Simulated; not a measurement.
**Rb4Br: what a guessed cell relaxes into**

The task: take a trial cell of Rb4Br to zero force and stress.

Method: DFT PBE, scalar-relativistic, plane waves, PAW.

2 further runs of the same task are left out: 1 that didn't finish, 1 set aside as unsound or not needed.

**1. The system as given**

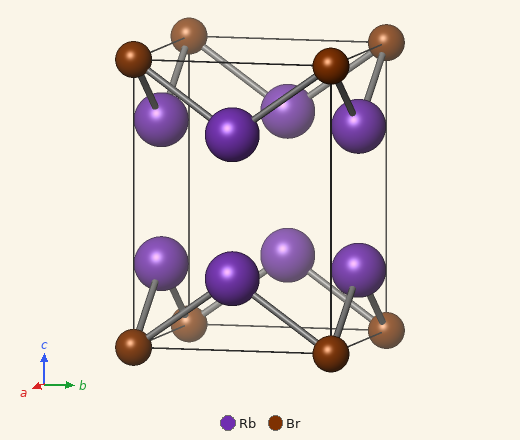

Start, viewed slightly off an axis; rubidium purple, bromine brown. Atoms on the faces are drawn again on the opposite ones.

As a file:

```
Rb Br
1.0
     5.91307    0.00000    0.00000
     0.00000    5.91307    0.00000
     0.00000    0.00000    8.36234
Rb Br
4 1
Direct
  0.50000 0.00000 0.25000
  0.00000 0.50000 0.75000
  0.50000 0.00000 0.75000
  0.00000 0.50000 0.25000
  0.00000 0.00000 0.00000
```

The cell is invented: ordered vacancies on the anion sites of antifluorite (P4/mmm, No. 123). Its size is a rough estimate.

**2. The guess as it stands, on a coarse mesh**

input.yaml reads:

```yaml
crystal:
  lattice:
    - [5.91306824, 0.0, 0.0]
    - [0.0, 5.91306824, 0.0]
    - [0.0, 0.0, 8.3623413]
  atoms:
    - { symbol: Rb, position: [0.5, 0.0, 0.25] }
    - { symbol: Rb, position: [0.0, 0.5, 0.75] }
    - { symbol: Rb, position: [0.5, 0.0, 0.75] }
    - { symbol: Rb, position: [0.0, 0.5, 0.25] }
    - { symbol: Br, position: [0.0, 0.0, 0.0] }
basis:
  ecutwfc: 420
kpoints:
  mp_grid: { grid: [4, 4, 2] }
hamiltonian:
  xc: pbe
scf:
  occupations: { method: gaussian, width: 0.1 }
  lower_state_search: "off"
output:
  forces: true
  stress: true
  eigenvalues: true
```

On the command line:

```console
dft run input.yaml --threads 1 --pin off --max-ram 2048MiB --backend cpu --events-out ev --progress --plain --runs-dir out
```

Log (excerpt; [...] marks lines left out):

```text
Warning: RAYON_NUM_THREADS=1 ignored (pool sized by the plan → 1); use --threads N
[...]
Pseudopotentials: kind: paw
Pseudopotential: Rb, paw, valence charge 9, recommended cutoff 420 eV (normal), Rb.paw
Pseudopotential: Br, paw, valence charge 7, recommended cutoff 420 eV (normal), Br.paw
Functional definition: PBE
[...]
Crystal: 5 atoms, lattice volume = 292.384 Å³
Basis set: ecut = 420 eV, 5711 PW (Γ), exchange–correlation on 80×80×120 points (8 copies of the dense FFT grid, shifted against one another)
Bands: 27, of which v1, the nominal top of the filled ones, is band 22 counted from 1 (21 counted from 0)
Symmetry: 16 space group operations
Space group: P4/mmm (ITA 123), of the structure as read, at distance tolerance 6.6e-5 Å
[...]
SCF converged after 7 iterations
Free energy (F): -15855.290125 eV
[...]
E sigma→0 (E₀):  -15855.284440 eV
Entropy (-TS):   -0.011370 eV (-2.274 meV/atom)
Fermi energy:    3.887932 eV
[...]
--- Forces (eV/Å), atoms counted from 1 ---
  atom   1  Rb     0.00000000     0.00000000    -0.00237558
  atom   2  Rb     0.00000000     0.00000000     0.00237558
  atom   3  Rb     0.00000000     0.00000000     0.00237558
  atom   4  Rb     0.00000000     0.00000000    -0.00237558
  atom   5  Br    -0.00000000    -0.00000000     0.00000000
[...]
--- Stress (GPa, compression-positive) ---
        1.052513       0.000000       0.000000
        0.000000       1.052513       0.000000
        0.000000       0.000000       0.939993
  P = ⅓ Tr σ = 1.0150 GPa (10.150 kbar)
--- Band table (eV; the first three rows and the last of 12) ---
[... band rows left out ...]
[...]
```

Wall time 4.4 s (1 thread of Arm Neoverse V2, shared host); peak memory 0.43 GiB.

The probe gives pressure 1.0 GPa, largest force 0.00 eV/Å, gap on this mesh none (metal). The relaxation goes to the converged mesh at once.

**3. Full relaxation**

Edit input.yaml of step 2 so:

```diff
@@ -14,3 +14,3 @@
 kpoints:
-  mp_grid: { grid: [4, 4, 2] }
+  mp_grid: { grid: [6, 6, 6] }
 hamiltonian:
@@ -19,3 +19,2 @@
   occupations: { method: gaussian, width: 0.1 }
-  lower_state_search: "off"
 output:
@@ -24 +23,10 @@
   eigenvalues: true
+  write_density: true
+  write_potential: true
+  elf: true
+  volumetric_format: npy
+relax:
+  adjacent_minimum: "off"
+  f_tol: 0.01
+  max_steps: 80
+  cell: { stress_tol: 0.05 }
```

On the command line:

```console
dft run input.yaml --threads 1 --pin off --max-ram 2048MiB --backend cpu --events-out ev --progress --plain --runs-dir out
```

Log:

```text
Warning: RAYON_NUM_THREADS=1 ignored (pool sized by the plan → 1); use --threads N
Engine: dft, aarch64-unknown-linux-gnu
[... 4 set-up lines as earlier in the session ...]
  parameter kappa = 0.804
  parameter beta = 0.06672455060314922
  exchange = pbe_x(kappa = kappa, mu = beta*pi^2/3)
  correlation = pbe_c(beta = beta)
Crystal: 5 atoms, lattice volume = 292.384 Å³
Basis set: ecut = 420 eV, 5711 PW (Γ), exchange–correlation on 80×80×120 points (8 copies of the dense FFT grid, shifted against one another)
Bands: 27, of which v1, the nominal top of the filled ones, is band 22 counted from 1 (21 counted from 0)
[... 2 set-up lines as earlier in the session ...]
k-points: 40 of 216
Non-local potential: Rb, projectors of the file, l = 0: 3, l = 1: 2, l = 2: 2
Non-local potential: Br, projectors of the file, l = 0: 2, l = 1: 2, l = 2: 2
PAW form: soft (Blöchl's): semilocal exchange-correlation on the pseudo side does not see the compensation charge
PAW one-centre angular grid: Rb, 110 points (default); XC on 64 Gauss nodes
PAW one-centre angular grid: Br, 110 points (default); XC on 64 Gauss nodes
Initial density: superposition of atomic densities (neutral atoms: chi_scale 0, normalization atom), corrected by the library's trained network
Initial wavefunctions: pseudopotential atomic-orbital guess
Functional: x = pbe(κ = 0.804, μ = 0.2195149727645171), c = pbe(β = 0.06672455060314922)
SCF iter   1: F=—  HF=-15855.243351 eV  |F-HF|=—  |Δ(HF+E_count)|=         —  Δρ=1.47e-3  dr2=4.75e-2  ethr=1.77e-3  ⟨swp⟩=9.7  Hψ=5503  notcnv=0
preconditioner: auto → Kerker (q_TF=auto, 1.982 Å⁻¹)  [metal: Δε(μ)=0.050 eV  Ē_g=4.683 eV  σ=0.100 eV  W_gap=0.27  n_scr=36 (ndim 8)  ℏωp=6.5 eV  f_vac=0.000  D(μ)=3.73/eV (n_scr^D=20)]
SCF iter   2: F=—  HF=-15855.240291 eV  |F-HF|=—  |Δ(HF+E_count)|=   3.06e-3  Δρ=1.06e-3  dr2=2.82e-2  ethr=1.11e-4  ⟨swp⟩=1.4  Hψ=1443  notcnv=0  defer=2
SCF iter   3: F=—  HF=-15855.235336 eV  |F-HF|=—  |Δ(HF+E_count)|=   4.95e-3  Δρ=4.40e-4  dr2=4.36e-3  ethr=6.56e-5  ⟨swp⟩=1.9  Hψ=1116  notcnv=0  defer=2
SCF iter   4: F=—  HF=-15855.234377 eV  |F-HF|=—  |Δ(HF+E_count)|=   9.60e-4  Δρ=1.46e-4  dr2=2.78e-4  ethr=1.02e-5  ⟨swp⟩=2.1  Hψ=1544  notcnv=0  defer=4
SCF iter   5: F=—  HF=-15855.234366 eV  |F-HF|=—  |Δ(HF+E_count)|=   1.08e-5  Δρ=5.56e-5  dr2=3.72e-5  ethr=6.46e-7  ⟨swp⟩=2.0  Hψ=1559  notcnv=0  defer=5
SCF iter   6: F=—  HF=-15855.234249 eV  |F-HF|=—  |Δ(HF+E_count)|=   1.17e-4  Δρ=1.89e-5  dr2=4.40e-6  ethr=8.64e-8  ⟨swp⟩=2.2  Hψ=1479  notcnv=0  defer=2
SCF iter   7: F=—  HF=-15855.234249 eV  |F-HF|=—  |Δ(HF+E_count)|=   1.29e-7  Δρ=4.26e-6  dr2=1.62e-7  ethr=1.02e-8  ⟨swp⟩=2.0  Hψ=1271  notcnv=0  defer=2
SCF iter   8: F=-15855.234249 eV  HF=-15855.234249 eV  |F-HF|=3.34e-9  |Δ(HF+E_count)|=   3.86e-8  Δρ=1.18e-6  dr2=7.10e-9  ethr=2.33e-10  ⟨swp⟩=14.5  Hψ=9061  notcnv=0
SCF 1 converged in 8 iterations: F = -15855.234249 eV  dr2 = 7.10e-9
relax step   1: F+E_penalty+E_count = -15855.23424913 eV  Δ(F+E_penalty+E_count) = +0.000e0 eV  max|allowed force component| = 2.867e-2 eV/Å  Δτ_max = 0.0000 Å  P = +1.005 GPa  Ω = 292.384 Å³  (8 SCF iters, dr2 threshold 1.00e-7 eV, accepted)
Crystal: 5 atoms, lattice volume = 304.820 Å³
Basis set: ecut = 420 eV, 5953 PW (Γ), exchange–correlation on 80×80×120 points (8 copies of the dense FFT grid, shifted against one another)
Initial density: handed on by an earlier stage of this run
Initial wavefunctions: those handed on with the density
iter 1 solved again at ethr=1.16e-4 eV; its pass at ethr=3.10e-3 eV (dr2=5.01e-2 eV) is discarded
SCF iter   1: F=—  HF=-15855.312782 eV  |F-HF|=—  |Δ(HF+E_count)|=         —  Δρ=1.26e-3  dr2=4.89e-2  ethr=1.16e-4  ⟨swp⟩=1.5  Hψ=6008  notcnv=0
preconditioner: auto → Kerker (q_TF=auto, 1.968 Å⁻¹)  [metal: Δε(μ)=0.033 eV  Ē_g=4.801 eV  σ=0.100 eV  W_gap=0.18  n_scr=36 (ndim 8)  ℏωp=6.4 eV  f_vac=0.000  D(μ)=3.72/eV (n_scr^D=20)]
SCF iter   2: F=—  HF=-15855.307882 eV  |F-HF|=—  |Δ(HF+E_count)|=   4.90e-3  Δρ=7.62e-4  dr2=2.37e-2  ethr=1.14e-4  ⟨swp⟩=1.0  Hψ=1080  notcnv=0
SCF iter   3: F=—  HF=-15855.303173 eV  |F-HF|=—  |Δ(HF+E_count)|=   4.71e-3  Δρ=2.69e-4  dr2=1.65e-3  ethr=5.50e-5  ⟨swp⟩=1.9  Hψ=1185  notcnv=0
SCF iter   4: F=—  HF=-15855.302778 eV  |F-HF|=—  |Δ(HF+E_count)|=   3.96e-4  Δρ=1.28e-4  dr2=2.38e-4  ethr=3.83e-6  ⟨swp⟩=2.0  Hψ=1469  notcnv=0
SCF iter   5: F=—  HF=-15855.302637 eV  |F-HF|=—  |Δ(HF+E_count)|=   1.41e-4  Δρ=4.17e-5  dr2=2.48e-5  ethr=5.53e-7  ⟨swp⟩=2.1  Hψ=1530  notcnv=0
SCF iter   6: F=—  HF=-15855.302635 eV  |F-HF|=—  |Δ(HF+E_count)|=   1.69e-6  Δρ=1.39e-5  dr2=2.27e-6  ethr=5.77e-8  ⟨swp⟩=2.1  Hψ=1485  notcnv=0
SCF iter   7: F=-15855.302635 eV  HF=-15855.302635 eV  |F-HF|=4.08e-8  |Δ(HF+E_count)|=   4.84e-9  Δρ=4.87e-6  dr2=3.38e-7  ethr=1.16e-9  ⟨swp⟩=13.8  Hψ=9515  notcnv=0
SCF 2 converged in 7 iterations: F = -15855.302635 eV  dr2 = 3.38e-7
relax step   2: F+E_penalty+E_count = -15855.30263520 eV  Δ(F+E_penalty+E_count) = -6.839e-2 eV  max|allowed force component| = 2.280e-3 eV/Å  Δτ_max = 0.0277 Å  P = +0.721 GPa  Ω = 304.820 Å³  energy of the carried Pulay correction = -1.060e-4 eV  (7 SCF iters, dr2 threshold 5.00e-7 eV, accepted)
Crystal: 5 atoms, lattice volume = 341.900 Å³
Basis set: ecut = 420 eV, 6689 PW (Γ), exchange–correlation on 80×80×120 points (8 copies of the dense FFT grid, shifted against one another)
iter 1 solved again at ethr=3.07e-4 eV; its pass at ethr=3.10e-3 eV (dr2=1.32e-1 eV) is discarded
SCF iter   1: F=—  HF=-15855.426035 eV  |F-HF|=—  |Δ(HF+E_count)|=         —  Δρ=2.22e-3  dr2=1.34e-1  ethr=3.07e-4  ⟨swp⟩=1.9  Hψ=5905  notcnv=0
preconditioner: auto → Kerker (q_TF=auto, 1.931 Å⁻¹)  [metal: Δε(μ)=0.033 eV  Ē_g=4.699 eV  σ=0.100 eV  W_gap=0.18  n_scr=36 (ndim 8)  ℏωp=6.0 eV  f_vac=0.000  D(μ)=3.34/eV (n_scr^D=14)]
SCF iter   2: F=—  HF=-15855.408579 eV  |F-HF|=—  |Δ(HF+E_count)|=   1.75e-2  Δρ=1.38e-3  dr2=7.29e-2  ethr=3.07e-4  ⟨swp⟩=1.0  Hψ=1080  notcnv=0
SCF iter   3: F=—  HF=-15855.389742 eV  |F-HF|=—  |Δ(HF+E_count)|=   1.88e-2  Δρ=6.65e-4  dr2=9.18e-3  ethr=1.70e-4  ⟨swp⟩=2.0  Hψ=1252  notcnv=0
SCF iter   4: F=—  HF=-15855.387588 eV  |F-HF|=—  |Δ(HF+E_count)|=   2.15e-3  Δρ=2.50e-4  dr2=7.06e-4  ethr=2.13e-5  ⟨swp⟩=2.0  Hψ=1817  notcnv=0  defer=1
SCF iter   5: F=—  HF=-15855.387653 eV  |F-HF|=—  |Δ(HF+E_count)|=   6.53e-5  Δρ=1.16e-4  dr2=1.73e-4  ethr=1.64e-6  ⟨swp⟩=2.0  Hψ=1711  notcnv=0  defer=1
SCF iter   6: F=—  HF=-15855.387517 eV  |F-HF|=—  |Δ(HF+E_count)|=   1.36e-4  Δρ=3.87e-5  dr2=1.93e-5  ethr=4.03e-7  ⟨swp⟩=2.0  Hψ=1754  notcnv=0  defer=1
SCF iter   7: F=—  HF=-15855.387518 eV  |F-HF|=—  |Δ(HF+E_count)|=   4.44e-7  Δρ=1.20e-5  dr2=1.52e-6  ethr=4.49e-8  ⟨swp⟩=1.9  Hψ=1222  notcnv=0  defer=1
SCF iter   8: F=-15855.387518 eV  HF=-15855.387518 eV  |F-HF|=9.02e-9  |Δ(HF+E_count)|=   4.47e-7  Δρ=3.96e-6  dr2=2.13e-7  ethr=1.16e-9  ⟨swp⟩=15.8  Hψ=9542  notcnv=0
SCF 3 converged in 8 iterations: F = -15855.387518 eV  dr2 = 2.13e-7
relax step   3: F+E_penalty+E_count = -15855.38751819 eV  Δ(F+E_penalty+E_count) = -8.488e-2 eV  max|allowed force component| = 4.011e-2 eV/Å  Δτ_max = 0.0011 Å  P = +0.075 GPa  Ω = 341.900 Å³  energy of the carried Pulay correction = -3.976e-4 eV  (8 SCF iters, dr2 threshold 5.00e-7 eV, accepted)
[... 13 lines left out ...]
relax step   4: F+E_penalty+E_count = -15855.39250957 eV  Δ(F+E_penalty+E_count) = -4.991e-3 eV  max|allowed force component| = 1.630e-2 eV/Å  Δτ_max = 0.0572 Å  P = +0.018 GPa  Ω = 349.250 Å³  energy of the carried Pulay correction = -4.515e-4 eV  (8 SCF iters, dr2 threshold 1.01e-7 eV, accepted)
[... 12 lines left out ...]
relax step   5: F+E_penalty+E_count = -15855.39304322 eV  Δ(F+E_penalty+E_count) = -5.336e-4 eV  max|allowed force component| = 1.338e-3 eV/Å  Δτ_max = 0.0134 Å  P = +0.002 GPa  Ω = 349.795 Å³  energy of the carried Pulay correction = -4.554e-4 eV  (7 SCF iters, dr2 threshold 1.66e-8 eV, accepted)
Basis set: ecut = 420 eV, 6873 PW (Γ), exchange–correlation on 90×90×120 points (8 copies of the dense FFT grid, shifted against one another)
Initial wavefunctions: pseudopotential atomic-orbital guess (no wavefunctions were taken with the density)
iter 1 solved again at ethr=6.13e-7 eV; its pass at ethr=3.10e-3 eV (dr2=2.64e-4 eV) is discarded
SCF iter   1: F=—  HF=-15855.393532 eV  |F-HF|=—  |Δ(HF+E_count)|=         —  Δρ=3.35e-5  dr2=4.54e-7  ethr=6.13e-7  ⟨swp⟩=4.8  Hψ=9369  notcnv=0
eigensolver tolerance schedule: the retry pair's looser diagonalisation over-reported the residual by 579.13 of it (diagonalisation noise at 0.13 of the residual, at the tolerance the schedule requests for it); recorded, not acted on — ethr = c·dr2/N_el stays at c = 1.0e-1
preconditioner: auto → Kerker (q_TF=auto, 1.924 Å⁻¹)  [metal: Δε(μ)=0.037 eV  Ē_g=4.442 eV  σ=0.100 eV  W_gap=0.20  n_scr=36 (ndim 8)  ℏωp=6.0 eV  f_vac=0.000  D(μ)=3.29/eV (n_scr^D=14)]
SCF iter   2: F=—  HF=-15855.393434 eV  |F-HF|=—  |Δ(HF+E_count)|=   9.79e-5  Δρ=1.76e-5  dr2=1.23e-7  ethr=1.06e-9  ⟨swp⟩=2.6  Hψ=2103  notcnv=0
SCF iter   3: F=—  HF=-15855.393435 eV  |F-HF|=—  |Δ(HF+E_count)|=   9.48e-7  Δρ=8.88e-7  dr2=1.98e-9  ethr=2.87e-10  ⟨swp⟩=2.0  Hψ=1781  notcnv=0
SCF iter   4: F=—  HF=-15855.393435 eV  |F-HF|=—  |Δ(HF+E_count)|=   2.24e-9  Δρ=2.33e-7  dr2=7.53e-10  ethr=4.60e-12  ⟨swp⟩=2.0  Hψ=1828  notcnv=0
SCF iter   5: F=-15855.393435 eV  HF=-15855.393435 eV  |F-HF|=3.64e-12  |Δ(HF+E_count)|=  5.46e-12  Δρ=1.25e-7  dr2=4.97e-11  ethr=1.00e-12  ⟨swp⟩=7.5  Hψ=6640  notcnv=0
SCF 6 converged in 5 iterations: F = -15855.393435 eV  dr2 = 4.97e-11
relax step   6: F+E_penalty+E_count = -15855.39343487 eV  Δ(F+E_penalty+E_count) = -3.917e-4 eV  max|allowed force component| = 1.305e-3 eV/Å  Δτ_max = 0.0000 Å  P = +0.003 GPa  Ω = 349.795 Å³  stress off target by 1.45e-2 GPa  SCF on the basis re-selected at this cell (its energy is not comparable with the rows above)  (5 SCF iters)
basis re-selected at this cell: Δ(F+E_penalty+E_count) = -3.917e-4 eV, ΔP = +0.001 GPa vs the last step (what re-selecting the basis moved, of the pressure what is left beyond the Pulay correction that the steps carried, after the strain that the cell walked since its last selection, with what the two solves' SCF thresholds leave and, on support functions, any second-order correction that the steps lacked; it is no measure of the basis error at this ecutwfc). The dense FFT grid was sized anew with the basis: this SCF ran on 45×45×60 points, the steps before it on 40×40×60, so part of this shift can come from that change (see relax.cell in the input reference). This SCF's stress stands 1.45e-2 GPa from its target on what of the cell is left free (relax.cell.stress_tol is 5.00e-2 GPa) and its largest allowed force component is 1.31e-3 eV/Å (relax.f_tol is 1.00e-2 eV/Å): within both
SCF converged after 5 iterations
Free energy (F): -15855.393435 eV
Harris-Foulkes:  -15855.393435 eV  (|F-HF|=3.64e-12)
Internal energy: -15855.377009 eV  (E = F + TS)
E sigma→0 (E₀):  -15855.385222 eV
Entropy (-TS):   -0.016426 eV (-3.285 meV/atom)
Fermi energy:    2.901978 eV
--- Per-component energies (eV) ---
  E_band       = -487.316457
  E_kinetic    = 897.773379
  E_local      = -3143.453758  (includes V_loc(G=0)·N_el)
  E_nonlocal   = 764.126269
  E_hartree    = 900.060585
  E_xc         = -783.208056
  E_vxc        = -646.379147  (∫ρ·V_xc dr)
  E_paw        = -12718.712803  (= ΣΔE_a)
  E_vpaw       = -159.504320  (= ΣTr[D̂ρ^β])
  E_aug_tail   = -0.000004  (compensation charges beyond the density's cutoff)
  E_ewald      = -1771.962620
  E_smearing   = -0.016426  (= −TS)
  E_closure    = 0.000000  (closes the sum)
  Σ components = -15855.393435   (vs F -15855.393435, Δ=0.00e0)
--- Forces (eV/Å), atoms counted from 1 ---
  atom   1  Rb     0.00000000     0.00000000     0.00130526
  atom   2  Rb     0.00000000     0.00000000    -0.00130526
  atom   3  Rb     0.00000000     0.00000000    -0.00130526
  atom   4  Rb     0.00000000     0.00000000     0.00130526
  atom   5  Br     0.00000000    -0.00000000     0.00000000
  max |Σ_I F_I| component: 1.04e-17 eV/Å
--- Stress (GPa, compression-positive) ---
       -0.003221       0.000000       0.000000
        0.000000      -0.003221       0.000000
        0.000000       0.000000       0.014451
  P = ⅓ Tr σ = 0.0027 GPa (0.027 kbar)
--- Band table (eV; the first three rows and the last of 40) ---
  k-point 0: bands = ["-26.2695", "-26.2617", "-26.2542", "-26.2469", "-13.2218", "-10.4344", "-10.4344", "-10.4325", "-10.4093", "-10.4093", "-10.4077", "-10.2822", "-10.2807", "-10.2807", "-10.2638", "-10.2638", "-10.2502", "-1.6113", "-1.5056", "-1.5056", "1.1188", "3.1668", "3.2597", "4.3259", "4.5300", "4.8975", "4.8975"]
  k-point 1: bands = ["-26.2690", "-26.2621", "-26.2538", "-26.2473", "-13.2218", "-10.4331", "-10.4331", "-10.4231", "-10.4106", "-10.4106", "-10.3985", "-10.2921", "-10.2798", "-10.2798", "-10.2647", "-10.2647", "-10.2599", "-1.6154", "-1.5054", "-1.5054", "1.1987", "2.7310", "3.5922", "4.5055", "4.6369", "4.9131", "4.9131"]
  k-point 2: bands = ["-26.2680", "-26.2632", "-26.2529", "-26.2483", "-13.2217", "-10.4297", "-10.4297", "-10.4140", "-10.4140", "-10.3979", "-10.3744", "-10.3185", "-10.2849", "-10.2775", "-10.2775", "-10.2671", "-10.2671", "-1.6233", "-1.5050", "-1.5050", "1.4272", "2.2378", "3.8987", "4.6294", "4.8775", "4.9453", "4.9464"]
  k-point 39: bands = ["-26.2596", "-26.2596", "-26.2564", "-26.2564", "-13.2327", "-10.4469", "-10.4456", "-10.4394", "-10.4033", "-10.3771", "-10.3771", "-10.3232", "-10.3232", "-10.2596", "-10.2585", "-10.2545", "-10.2524", "-1.5956", "-1.5956", "-1.4547", "3.1876", "3.3669", "3.3669", "3.4158", "3.5020", "4.3411", "4.3411"]
--- Relaxed structure (5 steps of the walk, 5 accepted, 1 SCFs on fresh bases) ---
  F+E_penalty+E_count = -15855.39343487 eV   max|allowed force component| = 1.305e-3 eV/Å   (the final SCF, on the basis selected at the relaxed cell)
  cell:  # Å, volume = 349.7946 Å³
    - [6.261990815758142, 3.1313505466265536e-33, 0.0]
    - [3.088455333659067e-33, 6.261990815758142, 0.0]
    - [0.0, 0.0, 8.920481250291651]
  atoms:
    - { symbol: Rb, position: [0.5, -2.67817979626049e-36, 0.24157930439665493] }
    - { symbol: Rb, position: [3.150201033511207e-35, 0.5, 0.7584206956033451] }
    - { symbol: Rb, position: [0.5, -3.696015348283469e-36, 0.7584206956033451] }
    - { symbol: Rb, position: [5.038285982513882e-36, 0.5, 0.24157930439665493] }
    - { symbol: Br, position: [2.4631620358956776e-35, -3.0280607672684465e-36, 2.0744471120507927e-19] }
```

Run time: 1.8 min. Hardware: 1 thread of Arm Neoverse V2, shared host; peak memory 0.62 GiB.

Step by step:

| step | E - E(step 1) (eV/cell) | largest force component (eV/Å) | pressure (GPa) | volume (Å³) |
| --- | --- | --- | --- | --- |
| 1 | 0.0000 | 0.0287 | 1.01 | 292.38 |
| 2 | -0.0684 | 0.0023 | 0.72 | 304.82 |
| 3 | -0.1533 | 0.0401 | 0.07 | 341.90 |
| 4 | -0.1583 | 0.0163 | 0.02 | 349.25 |
| 5 | -0.1588 | 0.0013 | 0.00 | 349.79 |
| 6 | -0.1592 | 0.0013 | 0.00 | 349.79 |

Step 1 is the start. Step 6 repeats the geometry before it on a plane-wave basis chosen anew for that cell, so its energy need not be comparable with the rows above.

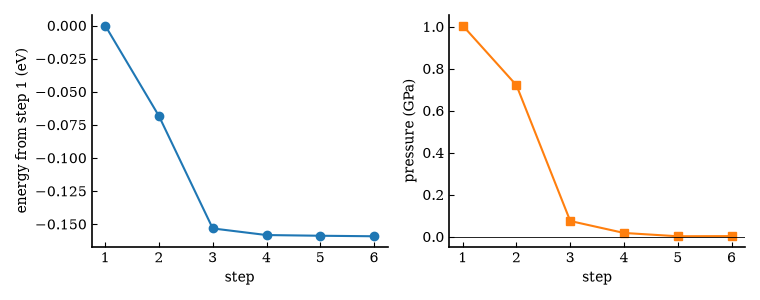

Energy and pressure along the relaxation.

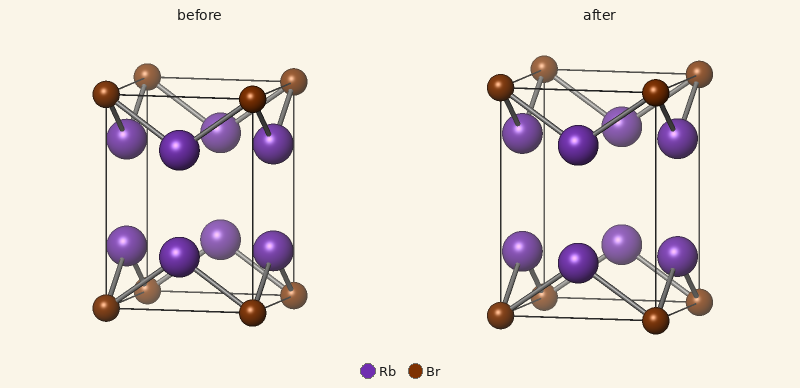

The structure before (left) and after (right) the relaxation, drawn at the same scale.

|  | before | after | change |
| --- | --- | --- | --- |
| a (Å) | 5.913 | 6.262 | +5.9 % |
| b (Å) | 5.913 | 6.262 | +5.9 % |
| c (Å) | 8.362 | 8.920 | +6.7 % |
| volume (Å³/atom) | 58.48 | 69.96 | +19.6 % |
| shortest distance (Å) | 3.621 | 3.801 | +5.0 % |
| space group (0.01 Å) | P4/mmm | P4/mmm | same |

Forces and stress were held to the start's 16 operations: a distortion of lower symmetry was not tested.

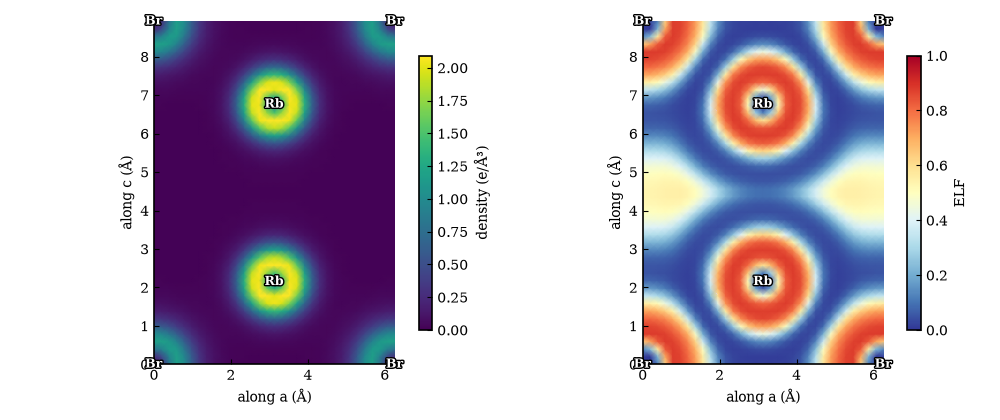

Density (left) and ELF (right) in a lattice plane of the grid's cell (edges 6.26 and 8.92 Å, at 1.000 of the third edge), which holds Rb and Br. Only atoms in the plane are labelled. Both are smooth fields of the valence electrons: close to the nuclei they are not physical.

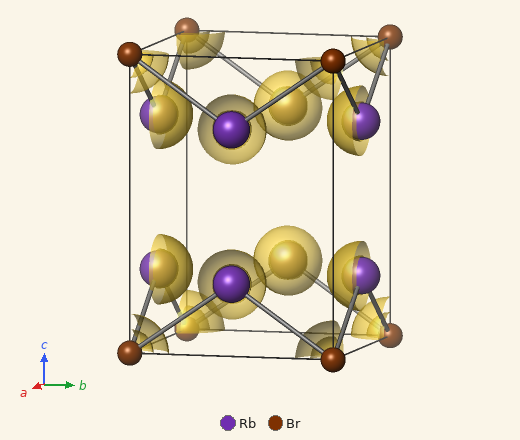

Surface of ELF = 0.82, drawn in one cell.

Outside the cores ELF peaks at 0.88 in the shell around Br, 0.9 Å from Br.

(Part 1 of 2 ends here.)
